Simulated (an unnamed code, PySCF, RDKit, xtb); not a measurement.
# Solving CaCPF, step by step

Task: start from the formula CaCPF, draw up candidate structures, narrow them down in stages, and characterise the one that lies lowest at 298.15 K.

The funnel: GFN2-xTB relaxations, single points with a density functional, relaxations at PBE0-D3(BJ)/def2-SVP, harmonic vibrations, and a last energy at a higher level. All values are calculated.

6 further runs of the same task are left out: 6 set aside as unsound or not needed.

**1. Candidates**

A program enumerates the bonding patterns with one Lewis structure each (two rings at most, one unusual centre or charged pair), with their diastereomers. O–O, O–halogen and N–halogen bonds and N–N–N chains are not drawn. That gives 3 candidates.

| label | SMILES | spin |
| --- | --- | --- |
| c115 | F[C]1=[P][Ca]1 | singlet |
| c128 | [F][Ca][C]#P | singlet |
| c665 | [C-]#[P+][Ca][F] | singlet |

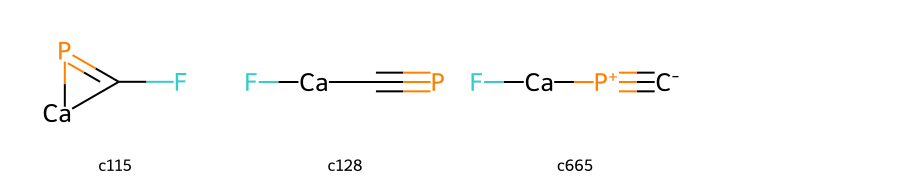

Structural formulas of the candidates.

Candidates are built by distance geometry, with a force field where one applies, in up to four conformers (letters a to d). 4 starts with atoms placed at random are added, to find patterns that the rules miss.

**Question.** With final energies at CCSD(T)/def2-TZVPP, which structure will this search put lowest in free energy, and by what margin?

| quantity | value |
| --- | --- |
| lowest structure found | [F][Ca][C]#P, singlet, Cs |
| next finalist | [F][Ca]1[C][P]1 ‡, triplet, 67.3 kcal/mol higher in G |
| share at equilibrium, among the finalists | 100.0 % |
| harmonic wavenumbers, lowest and highest (PBE0-D3(BJ)/def2-SVP) | 49 and 1387 cm⁻¹ |
| rotational constants, same geometry | 2.079, 0.03579, 0.03518 cm⁻¹ |
| dipole moment (PBE0/def2-TZVPD) | 3.85 D |
| HOMO energy (PBE0/def2-TZVPD) | -6.96 eV |
| LUMO energy (PBE0/def2-TZVPD) | -1.80 eV |
| HOMO–LUMO gap (PBE0/def2-TZVPD) | 5.16 eV |
| lowest excitation (TD-CAM-B3LYP/def2-SVPD) | 3.89 eV (f = 0.000) |
| lowest triplet excitation, same level, Tamm-Dancoff | 3.05 eV |
| vertical ionisation energy | 9.15 eV |
| vertical electron affinity | 0.71 eV |
| vertical triplet less singlet | +3.15 eV |

The lowest structure found is `[F][Ca][C]#P`. Among the finalists first place is clear (67.3 kcal/mol); structures outside the list aren't covered. r2SCAN-D4/def2-SVP, PBE0-D3(BJ)/def2-SVP, HF/def2-TZVPP and MP2/def2-TZVPP already put its bonding pattern lowest among the structures in one piece. A large T1 diagnostic among the finalists warns that one reference determinant may not suffice. It concerns: the finalist [F][Ca]1[C][P]1 ‡ (triplet). The search is not exhaustive (a finite list of starts, one conformer a finalist), so a lower isomer can't be ruled out. Bonds to the alkali or alkaline-earth atom are largely ionic, and its place along soft bends is ill-defined.

‡ marks the bonded skeleton alone, with all bonds drawn single: no Lewis structure was assigned that passes a check against the bond lengths.
